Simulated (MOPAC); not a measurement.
**Single-point calculation, with input and output: LiRb (charge +1)**

System: LiRb, charge +1, multiplicity 2.
Method: PM6-D3, unrestricted, dispersion D3 (MOPAC 23.2.5).

The geometry was optimised with PM6-D3.

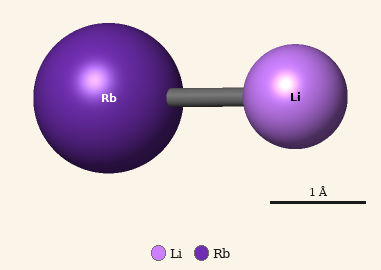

Fig. 1: The structure (ball-and-stick view, seen at an oblique angle). Sticks mark near contacts.

Summary

| quantity | value |
| --- | --- |
| outcome | converged |
| total energy | −0.168908 hartree |
| dispersion energy | −0.000006 hartree |
| heat of formation | 144.49 kcal/mol |
| basis functions | 8 |
| ⟨S²⟩ | 0.750 |
| hardware | 1 thread of Arm Neoverse N1, 98 GiB of memory available, shared host |
| peak memory | 0.071 GiB |

Remarks

MOPAC's energies along a path are heats of formation.

Input (calc.mop)
```
PM6-D3 1SCF DISP UHF DOUBLET CHARGE=1 AUX(PRECISION=9) THREADS=1
job LiRb

Li -0.026071 1 0.010039 1 0.410010 1
Rb -0.004345 1 -0.004143 1 2.737918 1
```

Command:
```bash
mopac calc.mop
```

The program's output
```
MOPAC v23.2.5
PM6-D3 CALCULATION RESULTS

 *  PM6-D3     - CORRECT DISPERSION USING D3 METHOD
 *  DOUBLET    - SPIN STATE DEFINED AS A DOUBLET
 *  UHF        - UNRESTRICTED HARTREE-FOCK CALCULATION
 *
 *
 *
 *                 CHARGE ON SYSTEM = +1
 *
 *
 *
 *  1SCF       - DO 1 SCF AND THEN STOP
 *  THREADS=1  - MULTI-THREADING NOT USED
 *  AUX        - OUTPUT AUXILIARY INFORMATION
 *  DISP       - PRINT DISPERSION AND HYDROGEN BOND ENERGIES
PM6-D3 1SCF DISP UHF DOUBLET CHARGE=1 AUX(PRECISION=9) THREADS=1
 job LiRb

   ATOM   CHEMICAL          X               Y               Z
  NUMBER   SYMBOL      (ANGSTROMS)     (ANGSTROMS)     (ANGSTROMS)

     1      Li         -0.02607100  *   0.01003900  *   0.41001000  *
     2      Rb         -0.00434500  *  -0.00414300  *   2.73791800  *

          CARTESIAN COORDINATES

    NO.       ATOM           X           Y           Z

     1        Li         -0.0261      0.0100      0.4100
     2        Rb         -0.0043     -0.0041      2.7379

           Empirical Formula: Li Rb  =     2 atoms

      MOLECULAR POINT GROUP   :   C*v

 DOUBLET STATE CALCULATION

          UHF CALCULATION, NO. OF ALPHA ELECTRONS =    1
                           NO. OF BETA  ELECTRONS =    0

 -------------------------------------------------------------------------------
 PM6-D3 1SCF DISP UHF DOUBLET CHARGE=1 AUX(PRECISION=9) THREADS=1
 job LiRb

     1SCF WAS SPECIFIED, SO BFGS WAS NOT USED
     SCF FIELD WAS ACHIEVED

                              PM6-D3 CALCULATION

          FINAL HEAT OF FORMATION =        144.48782 KCAL/MOL =     604.53705 KJ/MOL

          TOTAL ENERGY            =       -105.99165 KCAL/MOL = ELECTRONIC ENERGY + CORE-CORE REPULSION
          ENERGY OF ATOMS         =        250.48295 KCAL/MOL
                              SUM =        144.49130 KCAL/MOL
          DISPERSION ENERGY       =         -0.00347 KCAL/MOL
                              SUM =        144.48782 KCAL/MOL = FINAL HEAT OF FORMATION

          TOTAL ENERGY            =         -4.59623 EV
          ELECTRONIC ENERGY       =         -9.87108 EV
          CORE-CORE REPULSION     =          5.27485 EV
          COSMO AREA              =        183.75 SQUARE ANGSTROMS
          COSMO VOLUME            =        231.51 CUBIC ANGSTROMS

          IONIZATION POTENTIAL    =          9.871079 EV
          ALPHA SOMO LUMO (EV)    =         -9.871 -3.185
          NO. OF ALPHA ELECTRONS  =          1
          NO. OF BETA  ELECTRONS  =          0
          MOLECULAR WEIGHT        =         92.4078         POINT GROUP:  C*v

          MOLECULAR DIMENSIONS (Angstroms)

            Atom       Atom       Distance
           Rb     2   Li     1     2.32805
           Rb     2   Li     1     0.00000
           Li     1   Rb     2     0.00000

          SCF CALCULATIONS        =          1

          WALL-CLOCK TIME         =      0.008 SECONDS
          COMPUTATION TIME        =      0.013 SECONDS

   ATOM   CHEMICAL          X               Y               Z
  NUMBER   SYMBOL      (ANGSTROMS)     (ANGSTROMS)     (ANGSTROMS)

     1      Li         -0.02607100  *   0.01003900  *   0.41001000  *
     2      Rb         -0.00434500  *  -0.00414300  *   2.73791800  *

                             CARTESIAN COORDINATES

   1   Li       -0.026071000     0.010039000     0.410010000
   2   Rb       -0.004345000    -0.004143000     2.737918000

           Empirical Formula: Li Rb  =     2 atoms

      MOLECULAR POINT GROUP   :   C*v

          ALPHA EIGENVALUES
  -9.87108  -3.18528  -1.82965  -1.82965  -1.60601   9.22099   9.22099   9.45388

           BETA EIGENVALUES
  -3.03066  -1.57833  -1.57833  -1.56554   1.10994  10.69423  10.70059  10.70059

              NET ATOMIC CHARGES AND DIPOLE CONTRIBUTIONS

  ATOM NO.   TYPE          CHARGE      No. of ELECS.   s-Pop       p-Pop
    1         Li           0.092067        0.9079     0.88268     0.02526
    2         Rb           0.907933        0.0921     0.05873     0.03333
 DIPOLE           X         Y         Z       TOTAL
 POINT-CHG.    -0.002     0.001    -0.190     0.190
 HYBRID        -0.003     0.002    -0.286     0.286
 SUM           -0.004     0.003    -0.476     0.476

          ATOMIC ORBITAL ELECTRON POPULATIONS

     Atom    s        px        py        pz
    1 Li   0.88268   0.00000   0.00000   0.02525
    2 Rb   0.05873   0.00000   0.00000   0.03333

                    (SZ)    =    0.500000
                    (S**2)  =    0.750000

          ATOMIC ORBITAL SPIN POPULATIONS

    Atom   Total    s     px     py     pz
         Atomic
    1 Li  0.9079  0.883  0.000  0.000  0.025
    2 Rb  0.0921  0.059  0.000  0.000  0.033

 *                    *
 * JOB ENDED NORMALLY *
 *                    *

 TOTAL JOB TIME:             0.01 SECONDS

 == MOPAC DONE ==
```
